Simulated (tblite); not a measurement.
## C₅H₈Si: geometry relaxation

- system: C₅H₈Si, SMILES [SiH3]C1C=CC=C1
- method: GFN2-xTB geometry optimisation, gas phase (tblite 0.8.0)

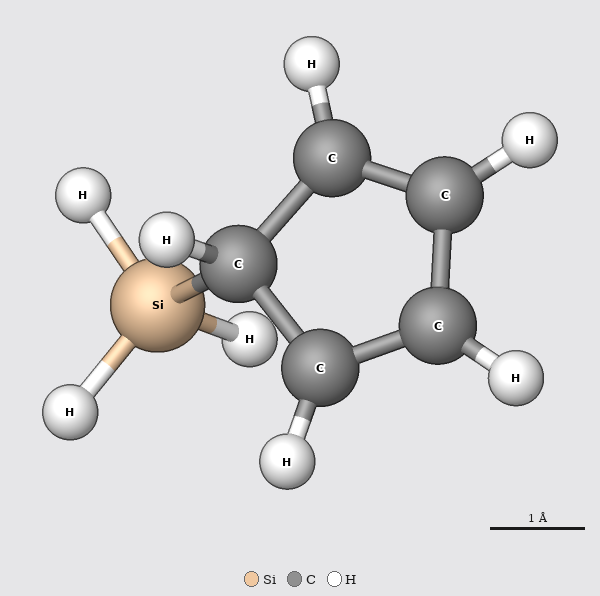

Fig. 1: The input geometry (ball-and-stick view, seen at a tilt).

**Input file**
```
{"job": {"xc": "GFN2-xTB", "basis": "xTB", "kind": "relax"}, "charge": 0, "multiplicity": 1}
Si     1.998000    -0.193800     0.365600
C      0.370900     0.170000    -0.540600
C     -0.498200     1.202500     0.130900
C     -1.724900     0.701300     0.354800
C     -1.770900    -0.670300    -0.088100
C     -0.586500    -1.006700    -0.620400
H      2.833900     1.037000     0.411500
H      1.763800    -0.648500     1.766000
H      2.761900    -1.247300    -0.351000
H      0.611400     0.498800    -1.543200
H     -0.208700     2.217100     0.354600
H     -2.562100     1.206800     0.816100
H     -2.647600    -1.299700    -0.021600
H     -0.341700    -1.967700    -1.056700
```

The first line tells a small driver script what to run in tblite; the rest is the geometry in Å.

Hardware: 1 CPU thread, shared host.

Launched with:
```bash
OMP_NUM_THREADS=1 python <driver script> task.json out
```

**Log**
```
step      E/eV     max force
  0    -448.04693    1.357
  1    -448.08197    0.305
  2    -448.09308    0.256
  3    -448.09884    0.297
  4    -448.10479    0.300
  5    -448.11044    0.170
  6    -448.11383    0.160
  7    -448.11698    0.183
  8    -448.11970    0.191
  9    -448.12161    0.112
 10    -448.12312    0.113
 11    -448.12491    0.108
 12    -448.12736    0.196
 13    -448.13002    0.216
 14    -448.13203    0.152
 15    -448.13346    0.117
 16    -448.13505    0.114
 17    -448.13744    0.149
 18    -448.14071    0.210
 19    -448.14428    0.184
 20    -448.14752    0.145
 21    -448.15081    0.147
 22    -448.15463    0.160
 23    -448.15829    0.138
 24    -448.16106    0.128
 25    -448.16311    0.125
 26    -448.16493    0.104
 27    -448.16659    0.103
 28    -448.16780    0.074
 29    -448.16845    0.063
 30    -448.16883    0.050
 31    -448.16915    0.043
 32    -448.16941    0.040
 33    -448.16960    0.031
 34    -448.16975    0.025
 35    -448.16984    0.024
 36    -448.16989    0.022
 37    -448.16994    0.019
 38    -448.16998    0.018
 39    -448.17003    0.019
 40    -448.17006    0.014
 41    -448.17007    0.008
 42    -448.17008    0.008
 43    -448.17009    0.007
 44    -448.17009    0.008
 45    -448.17010    0.006
 46    -448.17010    0.005
 47    -448.17010    0.006
 48    -448.17011    0.004
 49    -448.17011    0.002
```

**Trajectory as extended XYZ (Å, eV, eV/Å), 12 frames, from step=0 to step=49**
```
14
Properties=species:S:1:pos:R:3:forces:R:3 step=0 energy=-448.04693
Si    1.9980   -0.1938    0.3656    0.5420  -0.1580   0.5500
C     0.3709    0.1700   -0.5406   -1.2870  -0.2650   0.3380
C    -0.4982    1.2025    0.1309    0.0190  -0.1190  -0.2100
C    -1.7249    0.7013    0.3548    0.0370  -0.1410   0.1880
C    -1.7709   -0.6703   -0.0881   -0.0720   0.0240  -0.0500
C    -0.5865   -1.0067   -0.6204    0.5070   0.2530  -0.0430
H     2.8339    1.0370    0.4115   -0.2740  -0.2790  -0.0650
H     1.7638   -0.6485    1.7660   -0.0300   0.1480  -0.4720
H     2.7619   -1.2473   -0.3510   -0.2460   0.2450   0.1030
H     0.6114    0.4988   -1.5432    0.1700   0.0920  -0.2740
H    -0.2087    2.2171    0.3546    0.2150  -0.1710  -0.1000
H    -2.5621    1.2068    0.8161    0.1680  -0.0410  -0.0780
H    -2.6476   -1.2997   -0.0216    0.1510   0.0980   0.0170
H    -0.3417   -1.9677   -1.0567    0.1010   0.3120   0.0960
14
Properties=species:S:1:pos:R:3:forces:R:3 step=4 energy=-448.10479
Si    2.0046   -0.1976    0.3824   -0.2570   0.0500  -0.1470
C     0.3414    0.1665   -0.5353    0.1140   0.0170   0.0470
C    -0.5065    1.1989    0.1205    0.0450  -0.0210  -0.0050
C    -1.7240    0.6895    0.3695    0.0410   0.0520   0.0020
C    -1.7701   -0.6698   -0.0908    0.0170  -0.0150   0.0600
C    -0.5795   -0.9976   -0.6178    0.0150   0.0310  -0.0070
H     2.8140    1.0212    0.4057   -0.0350   0.0650  -0.0320
H     1.7572   -0.6418    1.7440   -0.1040  -0.0450   0.1310
H     2.7430   -1.2313   -0.3462   -0.0560  -0.0160  -0.0520
H     0.6227    0.4968   -1.5390    0.0870  -0.0140   0.0120
H    -0.1860    2.2003    0.3431    0.1210  -0.0190  -0.0550
H    -2.5535    1.2054    0.8143   -0.0640   0.0230   0.0830
H    -2.6384   -1.2961   -0.0197   -0.0660  -0.0890   0.0210
H    -0.3255   -1.9449   -1.0529    0.1390  -0.0180  -0.0580
14
Properties=species:S:1:pos:R:3:forces:R:3 step=8 energy=-448.11970
Si    1.9738   -0.1950    0.3814    0.1310  -0.0420   0.1320
C     0.3372    0.1692   -0.5372   -0.0110   0.0020  -0.0860
C    -0.5029    1.1986    0.1171   -0.0690  -0.0060   0.0180
C    -1.7211    0.6910    0.3791    0.0600  -0.0220  -0.0420
C    -1.7666   -0.6746   -0.0808   -0.0040   0.0130   0.0150
C    -0.5764   -0.9946   -0.6186   -0.0260  -0.0400  -0.0320
H     2.7906    1.0231    0.3952   -0.0650   0.0190  -0.0040
H     1.7304   -0.6442    1.7493   -0.0780   0.0030   0.0020
H     2.7163   -1.2237   -0.3540   -0.0680  -0.0100  -0.0190
H     0.6467    0.4928   -1.5333    0.0090   0.0190  -0.0560
H    -0.1481    2.1893    0.3255   -0.0120   0.0870   0.0120
H    -2.5539    1.2056    0.8287    0.0630  -0.0400   0.0320
H    -2.6376   -1.3069   -0.0137    0.0900   0.0340   0.0410
H    -0.2891   -1.9311   -1.0608   -0.0220  -0.0180  -0.0120
14
Properties=species:S:1:pos:R:3:forces:R:3 step=13 energy=-448.13002
Si    1.9676   -0.2012    0.4045   -0.1800   0.0360  -0.1140
C     0.3437    0.1732   -0.5551   -0.0310   0.0230   0.0010
C    -0.4946    1.2044    0.1059    0.0660  -0.0230  -0.0400
C    -1.7054    0.6876    0.3813    0.0690   0.0290   0.0270
C    -1.7515   -0.6757   -0.0757    0.0670  -0.0110  -0.0150
C    -0.5700   -0.9930   -0.6335    0.0920   0.0500   0.0030
H     2.7518    1.0359    0.3906    0.0240  -0.0070   0.0660
H     1.6775   -0.6477    1.7641   -0.0090   0.0100  -0.0190
H     2.6738   -1.2277   -0.3653    0.0290  -0.0370   0.0540
H     0.6665    0.4959   -1.5481    0.0140  -0.0020   0.0090
H    -0.1377    2.1987    0.3144   -0.0660  -0.0420  -0.0220
H    -2.5302    1.1899    0.8545    0.0010   0.0130   0.0350
H    -2.6141   -1.3104    0.0123   -0.0240  -0.0430   0.0310
H    -0.2779   -1.9303   -1.0719   -0.0520   0.0030  -0.0170
14
Properties=species:S:1:pos:R:3:forces:R:3 step=17 energy=-448.13744
Si    1.9363   -0.2002    0.4033    0.1380  -0.0190   0.0520
C     0.3456    0.1826   -0.5777   -0.0030   0.0030  -0.0910
C    -0.4830    1.2069    0.0903   -0.0890   0.0390   0.0230
C    -1.6840    0.6836    0.3907   -0.0690  -0.0420   0.0210
C    -1.7307   -0.6779   -0.0704   -0.0560  -0.0140   0.0890
C    -0.5552   -0.9870   -0.6452   -0.1220  -0.0530  -0.0260
H     2.7250    1.0377    0.4061    0.0140  -0.0600   0.0600
H     1.6341   -0.6454    1.7634   -0.0150   0.0230  -0.0650
H     2.6462   -1.2368   -0.3555    0.0180   0.0100   0.0820
H     0.6854    0.5000   -1.5626    0.0170   0.0330  -0.0880
H    -0.1439    2.2027    0.3004    0.0470   0.0750  -0.0290
H    -2.5041    1.1788    0.8811    0.0290   0.0080   0.0220
H    -2.5904   -1.3176    0.0397    0.0560  -0.0090   0.0020
H    -0.2820   -1.9279   -1.0858    0.0360   0.0050  -0.0510
14
Properties=species:S:1:pos:R:3:forces:R:3 step=22 energy=-448.15463
Si    1.8802   -0.2006    0.4060   -0.1120   0.0130  -0.0210
C     0.3408    0.2111   -0.6672   -0.0540  -0.0070   0.0910
C    -0.4755    1.2252    0.0405    0.0450  -0.0350  -0.0410
C    -1.6383    0.6668    0.4294    0.0530   0.0500  -0.0290
C    -1.6831   -0.6935   -0.0250    0.0300   0.0110  -0.0840
C    -0.5490   -0.9733   -0.6960    0.0640   0.0770  -0.0120
H     2.6716    1.0227    0.4832    0.1240   0.0510  -0.0030
H     1.4988   -0.6318    1.7420   -0.0820  -0.0320   0.0810
H     2.5919   -1.2682   -0.2891    0.1190  -0.0460  -0.0240
H     0.7343    0.5242   -1.6369   -0.1430  -0.0240   0.0670
H    -0.1486    2.2326    0.2389    0.0000  -0.0840  -0.0960
H    -2.4263    1.1536    0.9758   -0.0180  -0.0260   0.0400
H    -2.5143   -1.3571    0.1273   -0.0230  -0.0370   0.0650
H    -0.2832   -1.9121   -1.1511   -0.0040   0.0890  -0.0350
14
Properties=species:S:1:pos:R:3:forces:R:3 step=26 energy=-448.16493
Si    1.8619   -0.2004    0.4075    0.0430  -0.0110   0.0400
C     0.3353    0.2195   -0.6869    0.0350  -0.0110  -0.0050
C    -0.4763    1.2285    0.0197   -0.0050   0.0080   0.0920
C    -1.6249    0.6642    0.4405   -0.0270  -0.0160  -0.0160
C    -1.6716   -0.6969   -0.0178   -0.0100   0.0100   0.0110
C    -0.5496   -0.9609   -0.7153   -0.0130  -0.0790   0.0670
H     2.6830    1.0136    0.5139   -0.0210  -0.0880  -0.0380
H     1.4402   -0.6302    1.7400   -0.0440   0.0130  -0.0520
H     2.6033   -1.2805   -0.2584   -0.0170   0.0950   0.0310
H     0.7184    0.5310   -1.6566   -0.0170   0.0130  -0.0240
H    -0.1465    2.2346    0.1960    0.0050   0.0660  -0.0200
H    -2.4024    1.1409    1.0136    0.0250  -0.0310  -0.0240
H    -2.4885   -1.3755    0.1676    0.0500   0.0580  -0.0060
H    -0.2830   -1.8885   -1.1860   -0.0040  -0.0260  -0.0560
14
Properties=species:S:1:pos:R:3:forces:R:3 step=31 energy=-448.16915
Si    1.8412   -0.2015    0.4144   -0.0240   0.0050  -0.0120
C     0.3364    0.2258   -0.7070   -0.0260   0.0030  -0.0080
C    -0.4689    1.2333    0.0126    0.0150  -0.0060  -0.0110
C    -1.6069    0.6596    0.4503    0.0200  -0.0080   0.0210
C    -1.6522   -0.7003   -0.0061    0.0210  -0.0070   0.0180
C    -0.5421   -0.9615   -0.7238    0.0170   0.0140  -0.0030
H     2.6736    0.9960    0.5305    0.0290   0.0200  -0.0120
H     1.3753   -0.6259    1.7299   -0.0420  -0.0040   0.0100
H     2.5941   -1.2759   -0.2332    0.0300  -0.0120  -0.0190
H     0.7163    0.5387   -1.6776    0.0050  -0.0050   0.0180
H    -0.1483    2.2483    0.1639   -0.0070  -0.0110   0.0120
H    -2.3750    1.1244    1.0433   -0.0120   0.0070  -0.0160
H    -2.4585   -1.3815    0.2013   -0.0190   0.0010  -0.0130
H    -0.2858   -1.8799   -1.2206   -0.0070   0.0030   0.0150
14
Properties=species:S:1:pos:R:3:forces:R:3 step=35 energy=-448.16984
Si    1.8401   -0.2013    0.4143    0.0170  -0.0020   0.0020
C     0.3357    0.2257   -0.7067    0.0120   0.0020  -0.0010
C    -0.4676    1.2329    0.0136   -0.0120  -0.0060   0.0100
C    -1.6039    0.6579    0.4547   -0.0080   0.0010  -0.0040
C    -1.6490   -0.7021   -0.0011   -0.0140   0.0040  -0.0110
C    -0.5409   -0.9618   -0.7227   -0.0100  -0.0020   0.0110
H     2.6793    0.9943    0.5261   -0.0020  -0.0020  -0.0010
H     1.3636   -0.6256    1.7279   -0.0140   0.0070  -0.0180
H     2.6002   -1.2724   -0.2345    0.0010   0.0020   0.0010
H     0.7155    0.5385   -1.6762    0.0140   0.0030  -0.0120
H    -0.1489    2.2483    0.1647    0.0000  -0.0070   0.0070
H    -2.3772    1.1248    1.0394    0.0060   0.0020   0.0040
H    -2.4608   -1.3797    0.1989    0.0090  -0.0010   0.0040
H    -0.2868   -1.8800   -1.2205    0.0010   0.0000   0.0100
14
Properties=species:S:1:pos:R:3:forces:R:3 step=40 energy=-448.17006
Si    1.8419   -0.2012    0.4131   -0.0070   0.0030  -0.0070
C     0.3368    0.2259   -0.7072   -0.0120  -0.0010   0.0000
C    -0.4677    1.2318    0.0145    0.0040   0.0060  -0.0040
C    -1.6046    0.6579    0.4548    0.0010   0.0000  -0.0050
C    -1.6501   -0.7017   -0.0018    0.0040   0.0000   0.0000
C    -0.5409   -0.9614   -0.7217    0.0030  -0.0020  -0.0060
H     2.6813    0.9937    0.5254    0.0020   0.0030   0.0020
H     1.3546   -0.6235    1.7225   -0.0030   0.0000   0.0010
H     2.6032   -1.2719   -0.2342    0.0020  -0.0030   0.0000
H     0.7178    0.5387   -1.6772   -0.0080  -0.0030   0.0110
H    -0.1495    2.2470    0.1670    0.0060   0.0040   0.0070
H    -2.3765    1.1256    1.0408    0.0040  -0.0020   0.0000
H    -2.4599   -1.3810    0.2000    0.0020   0.0010  -0.0010
H    -0.2871   -1.8803   -1.2181    0.0040  -0.0050   0.0040
14
Properties=species:S:1:pos:R:3:forces:R:3 step=44 energy=-448.17009
Si    1.8409   -0.2010    0.4125    0.0000  -0.0010   0.0020
C     0.3361    0.2260   -0.7078    0.0040   0.0010  -0.0010
C    -0.4675    1.2324    0.0139   -0.0010  -0.0010   0.0000
C    -1.6042    0.6580    0.4544    0.0010   0.0000   0.0010
C    -1.6495   -0.7018   -0.0018   -0.0010   0.0000   0.0000
C    -0.5408   -0.9615   -0.7225   -0.0010   0.0000   0.0010
H     2.6808    0.9938    0.5258   -0.0010  -0.0010   0.0010
H     1.3516   -0.6230    1.7213    0.0000   0.0000  -0.0010
H     2.6029   -1.2722   -0.2339   -0.0010   0.0010   0.0010
H     0.7178    0.5386   -1.6769   -0.0030   0.0020  -0.0070
H    -0.1484    2.2473    0.1678    0.0020  -0.0020   0.0020
H    -2.3752    1.1252    1.0417    0.0000  -0.0010  -0.0010
H    -2.4588   -1.3814    0.2008    0.0000   0.0010   0.0000
H    -0.2862   -1.8809   -1.2176    0.0020   0.0000   0.0020
14
Properties=species:S:1:pos:R:3:forces:R:3 step=49 energy=-448.17011
Si    1.8405   -0.2009    0.4122    0.0000   0.0010  -0.0010
C     0.3362    0.2263   -0.7086   -0.0020   0.0000  -0.0010
C    -0.4673    1.2324    0.0137    0.0020   0.0000   0.0010
C    -1.6039    0.6580    0.4544   -0.0010   0.0000   0.0000
C    -1.6493   -0.7017   -0.0019    0.0010   0.0000   0.0000
C    -0.5406   -0.9615   -0.7225    0.0010   0.0000   0.0000
H     2.6805    0.9936    0.5263    0.0000   0.0010   0.0000
H     1.3503   -0.6228    1.7208    0.0000   0.0000   0.0010
H     2.6028   -1.2722   -0.2333    0.0000  -0.0010   0.0000
H     0.7163    0.5391   -1.6784   -0.0010  -0.0010   0.0010
H    -0.1475    2.2468    0.1688    0.0000   0.0010   0.0000
H    -2.3749    1.1249    1.0419    0.0000   0.0010   0.0000
H    -2.4585   -1.3812    0.2010    0.0000   0.0000   0.0000
H    -0.2854   -1.8813   -1.2166    0.0000   0.0000   0.0000
```

**Key numbers**

| quantity | value |
| --- | --- |
| outcome | converged |
| total energy | −448.1701 eV |
| peak memory | 0.18 GiB |

The GFN2-xTB geometry optimisation behind this (14 atoms in its input) took 0.23 s of wall time on one thread of Arm Neoverse V2. The machine was shared with other jobs, which can slow a run.
